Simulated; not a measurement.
**Abstraction of Cl: CH3Cl + C4H9 → CH3 + C4H9Cl**

Gas-phase species: CH3Cl (chloromethane) `CCl`, singlet; C4H9 (2-butyl radical) `C[CH]CC`, doublet; CH3 (methyl radical) `[CH3]`, doublet; C4H9Cl (2-chlorobutane) `CCC(C)Cl`, singlet. A radical takes Cl: the energy is the difference in strength between two C–Cl bonds in different surroundings.

Shapes, held fixed at every level: PBE0-D4/def2-TZVP. Flexible molecules stand in one conformer, not always the lowest. Programs: an electronic-structure code. The zero-point and thermal change to 298 K, harmonic and unscaled (PBE0-D4/def2-TZVP), is -3.3 kJ/mol.

```csv
level,kind,ΔH(298 K) (kJ/mol),less CCSD(T)/CBS estimate
HF/def2-SVP,Hartree–Fock,-4.9,+5.8
PBE-D4/def2-TZVPP,GGA,+4.5,+15.2
r2SCAN-D4/def2-TZVPP,meta-GGA,-3.1,+7.6
PBE0-D4/def2-TZVPP,global hybrid,+1.0,+11.7
wB97M-V/def2-TZVPP,range-separated hybrid,-4.8,+5.9
B2PLYP/def2-TZVPP,double hybrid,-1.3,+9.4
CCSD(T)/def2-TZVPP,coupled cluster or CI,-11.0,-0.3
CCSD(T)/CBS estimate,coupled cluster or CI,-10.7,0.0
```

The highest level, CCSD(T)/CBS estimate, gives ΔH(298 K) = -10.7 kJ/mol; the levels span -11.0 to +4.5. They disagree on the sign: 2 of 8 are positive. The column of differences is taken from that level and isn't an error. No measured value is set beside it here. Open shells run unrestricted. The CBS estimate extrapolates MP2 from def2-TZVPP and def2-QZVPP and adds CCSD(T) − MP2 in the triple-zeta set, cores frozen.

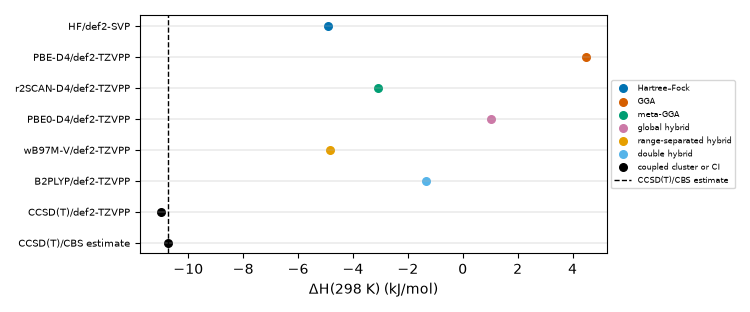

The values of the table, level by level.

Cost: 36 timed runs behind this (inputs of 4 to 14 atoms) took 0.35 s to 24 min of wall time each (median 4.8 s), on 2 to 4 threads of Arm Neoverse V1 or Arm Neoverse V2 (where recorded). For example: PBE0-D4/def2-TZVPP single point (4 runs), 0.35 to 4.7 s each; CCSD(T)/def2-TZVPP single point (4 runs), 1.1 s to 24 min each. The times give a sense of scale, and aren't a controlled comparison. Some hosts were shared with other jobs. The program was a development build.
